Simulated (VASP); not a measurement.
# Geometry relaxation of Ta$_{2}$SiO$_{3}$ (part 1 of 2)

The run: geometry relaxation of Ta$_{2}$SiO$_{3}$ (P-3m1, 6 atoms in the cell). Method and program: Kohn-Sham DFT of a periodic cell, PBE, VASP PAW PBE potentials, recommended, no spin polarisation (VASP 6.6.1).

The structure was built on a prototype by a generator; it need not be a known phase.

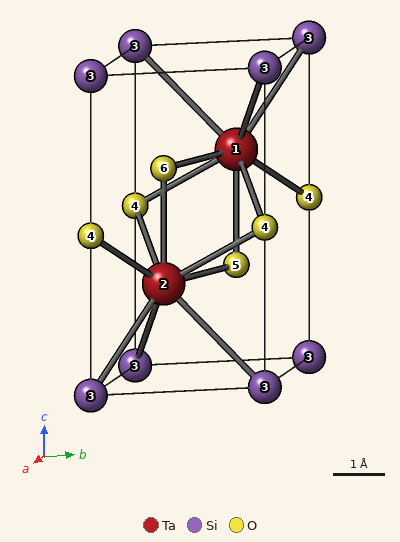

*The starting structure (ball-and-stick view of the cell of the calculation, seen slightly off an axis; atoms are numbered from 1 in the order of the input).*

### INCAR
```
SYSTEM = Ta2SiO3
ALGO     = Normal         ! electronic algorithm
EDIFF    = 1E-7           ! SCF threshold, eV
EDIFFG   = -0.005         ! ionic threshold
ENCUT    = 520            ! plane-wave cutoff, eV
GGA      = PE             ! functional
IBRION   = 2              ! ionic algorithm
ISIF     = 3              ! what is computed and relaxed
ISMEAR   = 0              ! smearing method
KPAR     = 4            
LASPH    = .TRUE.         ! aspherical terms in the spheres
LCHARG   = .FALSE.        ! write CHGCAR
LREAL    = .FALSE.        ! projectors in reciprocal space
LWAVE    = .FALSE.        ! write WAVECAR
NELM     = 120            ! most SCF steps
NSW      = 60             ! ionic steps
POTIM    = 0.3            ! step
PREC     = Accurate       ! precision mode
SIGMA    = 0.1            ! smearing width, eV
```

### KPOINTS
```
k-points
0
G
  10 10 6
  0 0 0
```

### POSCAR
```
Ta2SiO3                                 
1.0
    3.5747483478      0.0000000000      0.0000000000
   -1.7873741739      3.0958228825      0.0000000000
    0.0000000000     -0.0000000000      6.4108525227
  Ta              Si              O             
     2     1     3
Direct
     0.3333333300000021    0.6666666699999979    0.6903526326063406
     0.6666666699999979    0.3333333300000021    0.3096473673936593
     0.0000000000000000    0.0000000000000000    0.0000000000000000
     0.0000000000000000    0.0000000000000000    0.5000000000000000
     0.3333333300000021    0.6666666699999979    0.3293200998746350
     0.6666666699999979    0.3333333300000021    0.6706799001253649
```

Command:
```bash
cat potpaw_PBE.64/Ta_pv/POTCAR potpaw_PBE.64/Si/POTCAR potpaw_PBE.64/O/POTCAR > POTCAR
mpirun -np 4 vasp_std > vasp.out
```

### OSZICAR
```
N       E                     dE             d eps       ncg     rms          rms(c)
DAV:   1     0.387930560118E+03    0.38793E+03   -0.24731E+04  3752   0.170E+03
DAV:   2    -0.362160675477E+02   -0.42415E+03   -0.41708E+03  4526   0.452E+02
DAV:   3    -0.616181058049E+02   -0.25402E+02   -0.25145E+02  4458   0.108E+02
DAV:   4    -0.620584373009E+02   -0.44033E+00   -0.43866E+00  4840   0.140E+01
DAV:   5    -0.620630036264E+02   -0.45663E-02   -0.45573E-02  4770   0.139E+00    0.321E+01
DAV:   6    -0.526400452363E+02    0.94230E+01   -0.69289E+01  4864   0.491E+01    0.131E+01
DAV:   7    -0.523249141529E+02    0.31513E+00   -0.48477E+00  4388   0.127E+01    0.811E+00
DAV:   8    -0.522676840315E+02    0.57230E-01   -0.39924E-01  4910   0.492E+00    0.532E-01
DAV:   9    -0.522643389457E+02    0.33451E-02   -0.37075E-02  4944   0.143E+00    0.300E-01
DAV:  10    -0.522644472815E+02   -0.10834E-03   -0.46396E-03  4464   0.520E-01    0.174E-01
DAV:  11    -0.522644703599E+02   -0.23078E-04   -0.11124E-03  4616   0.246E-01    0.556E-02
DAV:  12    -0.522644876863E+02   -0.17326E-04   -0.37286E-04  4684   0.128E-01    0.264E-02
DAV:  13    -0.522644718521E+02    0.15834E-04   -0.82696E-05  4864   0.658E-02    0.701E-03
DAV:  14    -0.522644727503E+02   -0.89820E-06   -0.15480E-05  4432   0.251E-02    0.385E-03
DAV:  15    -0.522644722232E+02    0.52706E-06   -0.69580E-07  4736   0.687E-03    0.152E-03
DAV:  16    -0.522644721543E+02    0.68966E-07   -0.25709E-07  3022   0.313E-03
   1 F= -.52264472E+02 E0= -.52262614E+02  d E =-.522645E+02
       N       E                     dE             d eps       ncg     rms          rms(c)
DAV:   1    -0.522645069637E+02   -0.34740E-04   -0.21981E-03  3948   0.409E-01    0.574E-02
DAV:   2    -0.522644845138E+02    0.22450E-04   -0.13810E-04  4048   0.882E-02    0.255E-02
DAV:   3    -0.522644796402E+02    0.48735E-05   -0.21620E-05  4582   0.358E-02    0.505E-03
DAV:   4    -0.522644789207E+02    0.71956E-06   -0.32100E-06  4686   0.121E-02    0.191E-03
DAV:   5    -0.522644786722E+02    0.24845E-06   -0.30985E-07  3660   0.390E-03    0.113E-03
DAV:   6    -0.522644785281E+02    0.14416E-06   -0.37669E-08  2248   0.148E-03    0.650E-04
DAV:   7    -0.522644783963E+02    0.13178E-06   -0.83000E-09  2232   0.857E-04    0.238E-04
DAV:   8    -0.522644783360E+02    0.60351E-07   -0.45490E-09  2202   0.504E-04
   2 F= -.52264478E+02 E0= -.52262618E+02  d E =-.618169E-05
       N       E                     dE             d eps       ncg     rms          rms(c)
DAV:   1    -0.522644804310E+02   -0.20347E-05   -0.13532E-04  3920   0.101E-01    0.142E-02
DAV:   2    -0.522644790864E+02    0.13446E-05   -0.84600E-06  4006   0.218E-02    0.631E-03
DAV:   3    -0.522644788711E+02    0.21529E-06   -0.13347E-06  4548   0.889E-03    0.124E-03
DAV:   4    -0.522644788993E+02   -0.28188E-07   -0.17637E-07  2678   0.299E-03
   3 F= -.52264479E+02 E0= -.52262619E+02  d E =-.674501E-05
       N       E                     dE             d eps       ncg     rms          rms(c)
DAV:   1    -0.522644803984E+02   -0.15273E-05   -0.72864E-04  3880   0.212E-01    0.756E-03
DAV:   2    -0.522644830601E+02   -0.26617E-05   -0.35950E-05  3910   0.438E-02    0.346E-03
DAV:   3    -0.522644829346E+02    0.12548E-06   -0.10051E-06  5118   0.733E-03    0.154E-03
DAV:   4    -0.522644829488E+02   -0.14155E-07   -0.13166E-07  2434   0.279E-03
   4 F= -.52264483E+02 E0= -.52262624E+02  d E =-.404953E-05
```

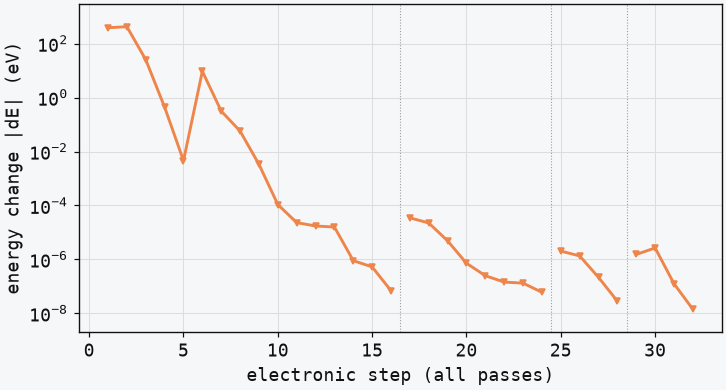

*Convergence of the self-consistent field: energy change |dE| against the electronic step. Each stretch between dotted lines is the SCF of one geometry step of a relaxation.*

The 4 ionic steps take 4 to 16 electronic steps each. The density is held fixed in the first few steps, and dE rises again when its update begins.

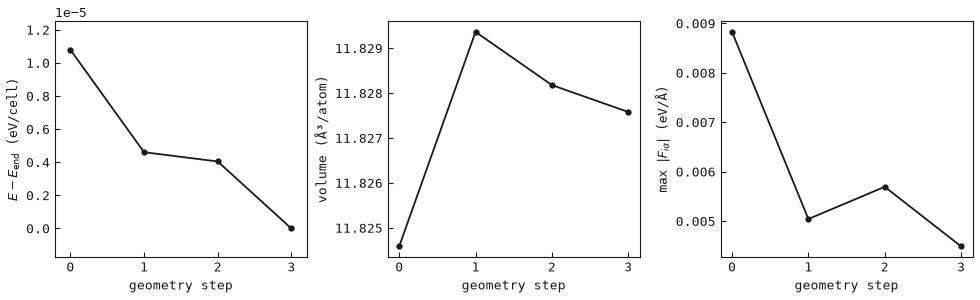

*Progress of the relaxation, step by step (steps are counted from 0).*

Over 3 geometry steps the energy falls by next to nothing (0.0 meV per cell of the calculation). Largest force component: 0.0088 eV/Å at the start, 0.0045 eV/Å at the end. No atom moves by more than 0.005 Å. The lattice vectors keep their values. The space group stays P-3m1 (No. 164).

### Parts of OUTCAR
```
SYSTEM = Ta2SiO3
   EDIFF = 1E-7
   EDIFFG = -0.005
   ENCUT = 520
   GGA = PE
   IBRION = 2
   ISIF = 3
   ISMEAR = 0
   LASPH = .TRUE.
   LREAL = .FALSE.
   NELM = 120
   NSW = 60
   POTIM = 0.3
   PREC = Accurate

 ion  position               nearest neighbor table
   1  0.333  0.667  0.690-   6 2.07   6 2.07   6 2.07   5 2.31   4 2.40   4 2.40   4 2.40   3 2.86
                             3 2.86   3 2.86   2 3.20   2 3.20   2 3.20
   2  0.667  0.333  0.310-   5 2.07   5 2.07   5 2.07   6 2.31   4 2.40   4 2.40   4 2.40   3 2.86
                             3 2.86   3 2.86   1 3.20   1 3.20   1 3.20
   3  0.000  0.000  0.000-   1 2.86   2 2.86   2 2.86   1 2.86   2 2.86   1 2.86
   4  0.000  0.000  0.500-   1 2.40   2 2.40   2 2.40   1 2.40   2 2.40   1 2.40
   5  0.333  0.667  0.329-   2 2.07   2 2.07   2 2.07   1 2.31
   6  0.667  0.333  0.671-   1 2.07   1 2.07   1 2.07   2 2.31

  LATTYP: Found a hexagonal cell.
 ALAT       =     3.5747483478
 C/A-ratio  =     1.7933717003

  Lattice vectors:

 A1 = (   3.5747483478,   0.0000000000,   0.0000000000)
 A2 = (  -1.7873741739,   3.0958228825,   0.0000000000)
 A3 = (   0.0000000000,   0.0000000000,   6.4108525227)

Analysis of symmetry for initial positions (statically):
=====================================================================
 Subroutine PRICEL returns:
 Original cell was already a primitive cell.

 Routine SETGRP: Setting up the symmetry group for a
 hexagonal supercell.

 Subroutine GETGRP returns: Found 12 space group operations
 (whereof 12 operations were pure point group operations)
 out of a pool of 24 trial point group operations.

The static configuration has the point symmetry D_3d.

Analysis of symmetry for dynamics (positions and initial velocities):
=====================================================================
 Subroutine PRICEL returns:
 Original cell was already a primitive cell.

 Routine SETGRP: Setting up the symmetry group for a
 hexagonal supercell.

 Subroutine GETGRP returns: Found 12 space group operations
 (whereof 12 operations were pure point group operations)
 out of a pool of 24 trial point group operations.

The dynamic configuration has the point symmetry D_3d.

 Subroutine INISYM returns: Found 12 space group operations
 (whereof 12 operations are pure point group operations),
 and found     1 'primitive' translations

----------------------------------------------------------------------------------------

                                     Primitive cell

  volume of cell :      70.9475

  direct lattice vectors                    reciprocal lattice vectors
     3.574748348  0.000000000  0.000000000     0.279739971  0.161507948  0.000000000
    -1.787374174  3.095822882  0.000000000     0.000000000  0.323015895  0.000000000
     0.000000000  0.000000000  6.410852523     0.000000000  0.000000000  0.155985494

  length of vectors
     3.574748348  3.574748349  6.410852523     0.323015895  0.323015895  0.155985494

  position of ions in fractional coordinates (direct lattice)
     0.333333330  0.666666670  0.690352633
     0.666666670  0.333333330  0.309647367
     0.000000000  0.000000000  0.000000000
     0.000000000  0.000000000  0.500000000
     0.333333330  0.666666670  0.329320100
     0.666666670  0.333333330  0.670679900

  ion indices of the primitive-cell ions
   primitive index   ion index
                 1           1
                 2           2
                 3           3
                 4           4
                 5           5
                 6           6

----------------------------------------------------------------------------------------

 KPOINTS: k-points

Automatic generation of k-mesh.
 Grid dimensions read from file:
 generate k-points for:   10   10    6

 Generating k-lattice:

  Cartesian coordinates                     Fractional coordinates (reciprocal lattice)
     0.027973997  0.016150795  0.000000000     0.100000000  0.000000000  0.000000000
     0.000000000  0.032301590  0.000000000     0.000000000  0.100000000  0.000000000
     0.000000000  0.000000000  0.025997582     0.000000000  0.000000000  0.166666667

  Length of vectors
     0.032301590  0.032301590  0.025997582

  Shift w.r.t. Gamma in fractional coordinates (k-lattice)
     0.000000000  0.000000000  0.000000000

 Subroutine IBZKPT returns following result:
 ===========================================

 Found     72 irreducible k-points:

 Following reciprocal coordinates:
            Coordinates               Weight
  0.000000  0.000000  0.000000      1.000000
  0.100000 -0.000000  0.000000      6.000000
  0.200000 -0.000000  0.000000      6.000000
  0.300000 -0.000000  0.000000      6.000000
  0.400000 -0.000000  0.000000      6.000000
  0.500000  0.000000  0.000000      3.000000
  0.100000  0.100000  0.000000      6.000000
  0.200000  0.100000  0.000000     12.000000
  0.300000  0.100000  0.000000     12.000000
  0.400000  0.100000  0.000000     12.000000
  0.200000  0.200000  0.000000      6.000000
  0.300000  0.200000  0.000000     12.000000
  0.400000  0.200000  0.000000      6.000000
  0.300000  0.300000  0.000000      6.000000
  0.000000  0.000000  0.166667      2.000000
  0.100000 -0.000000  0.166667      6.000000
  0.000000  0.100000  0.166667      6.000000
  0.200000 -0.000000  0.166667      6.000000
  0.000000  0.200000  0.166667      6.000000
  0.300000 -0.000000  0.166667      6.000000
  0.000000  0.300000  0.166667      6.000000
  0.400000 -0.000000  0.166667      6.000000
  0.000000  0.400000  0.166667      6.000000
  0.500000  0.000000  0.166667      6.000000
 [... further k-points ...]
   k-points           NKPTS =     72   k-points in BZ     NKDIM =     72   number of bands    NBANDS=     26
   number of dos      NEDOS =    301   number of ions     NIONS =      6
   total plane-waves  NPLWV =  37632
   dimension x,y,z NGX =    28 NGY =   28 NGZ =   48
   dimension x,y,z NGXF=    56 NGYF=   56 NGZF=   96
   ions per type =               2   1   3
   NGX,Y,Z   is equivalent  to a cutoff of  13.02, 13.02, 12.45 a.u.
   NGXF,Y,Z  is equivalent  to a cutoff of  26.04, 26.04, 24.89 a.u.
 SYSTEM =  Ta2SiO3
   PREC   = accura    normal or accurate (medium, high low for compatibility)
   ISTART =      0    job   : 0-new  1-cont  2-samecut
   ICHARG =      2    charge: 1-file 2-atom 10-const
   ISPIN  =      1    spin polarized calculation?
   LNONCOLLINEAR =      F non collinear calculations
   LSORBIT =      F    spin-orbit coupling
   LASPH  =      T    aspherical Exc in radial PAW
   ENCUT  =  520.0 eV  38.22 Ry    6.18 a.u.   6.65  6.65 11.92*2*pi/ulx,y,z
   NELM   =    120;   NELMIN=  2; NELMDL= -5     # of ELM steps
   EDIFF  = 0.1E-06   stopping-criterion for ELM
   LREAL  =      F    real-space projection
   EDIFFG = -.5E-02   stopping-criterion for IOM
   NSW    =     60    number of steps for IOM
   IBRION =      2    ionic relax: 0-MD 1-quasi-New 2-CG
   NFREE  =      1    steps in history (QN), initial steepest desc. (CG)
   ISIF   =      3    stress and relaxation
   ISYM   =      2    0-nonsym 1-usesym 2-fastsym
   POTIM  = 0.3000    time-step for ionic-motion
   TEBEG  =    0.0;   TEEND  =   0.0 temperature during run
   PSTRESS=    0.0 pullay stress
   NELECT =      44.0000    total number of electrons
   NUPDOWN=      -1.0000    fix difference up-down
   EMIN   =  10.00;   EMAX   =-10.00  energy-range for DOS
   EFERMI =   0.00;   METHOD = LEGACY
   ISMEAR =     0;   SIGMA  =   0.10  broadening in eV -4-tet -1-fermi 0-gaus
   EFERMI_NEDOS =   21; number of points for ismear=-14 and -15
   IALGO  =     38    algorithm
   IMIX   =      4    mixing-type and parameters
     AMIX     =   0.40;   BMIX     =  1.00
     AMIX_MAG =   1.60;   BMIX_MAG =  1.00
  volume/ion in A,a.u.               =      11.82        79.80
  Fermi-wavevector in a.u.,A,eV,Ry     =   1.396090  2.638227 26.518652  1.949066
  Thomas-Fermi vector in A             =   2.519478
   LORBIT       =      0    0 simple, 1 ext, 2 COOP (PROOUT), +10 PAW based schemes
   GGA     = PE    functional components
   LHFCALC =     F    Hartree Fock is set to
   AEXX    =    0.0000 exact exchange contribution
   IVDW    =     0    specifies the selected vdW correction
   LEPSILON=     F    determine dielectric tensor
   LRPA    =     F    only Hartree local field effects (RPA)
 conjugate gradient relaxation of ions
 non-spin polarized calculation
 Gauss-broadening in eV      SIGMA  =   0.10
  energy-cutoff  :      520.00
  volume of cell :       70.95
 maximum number of plane-waves:      1944
 NGX is ok and might be reduce to    28
   NGX = 13   NGY = 13   NGZ = 23

--------------------------------------- Ionic step        1  -------------------------------------------

 number of electron      44.0000000 magnetization

 Free energy of the ion-electron system (eV)
  ---------------------------------------------------
  ext. energy  EPLUGINS =         0.00000000
  ---------------------------------------------------
  free energy    TOTEN  =       -52.26447215 eV

  energy without entropy =      -52.26075487  energy(sigma->0) =      -52.26261351

------------------------ aborting loop because EDIFF is reached ----------------------------------------

  FORCE on cell =-STRESS in cart. coord.  units (eV):
  Direction    XX          YY          ZZ          XY          YZ          ZX
  --------------------------------------------------------------------------------------
  -------------------------------------------------------------------------------------
  Total        0.0296798      0.0296798      0.0243156      0.0000000     -0.0000000      0.0000000
  in kB        0.6702452      0.6702452      0.5491089      0.0000000     -0.0000000      0.0000000
  external PRESSURE =       0.6298664 kB  Pullay stress =       0.0000000 kB

 VOLUME and BASIS-vectors are now :
 -----------------------------------------------------------------------------
  energy-cutoff  :      520.00
  volume of cell :       70.95
      direct lattice vectors                 reciprocal lattice vectors
     3.574748348  0.000000000  0.000000000     0.279739971  0.161507948  0.000000000
    -1.787374174  3.095822882  0.000000000     0.000000000  0.323015895  0.000000000
     0.000000000  0.000000000  6.410852523     0.000000000  0.000000000  0.155985494

 POSITION                                       TOTAL-FORCE (eV/Angst)
```

Cost: the PBE cell relaxation behind this (6 atoms in its input) needed 1.8 min on 4 MPI ranks of Intel Xeon Platinum 8488C (Sapphire Rapids). The host was shared with other jobs.
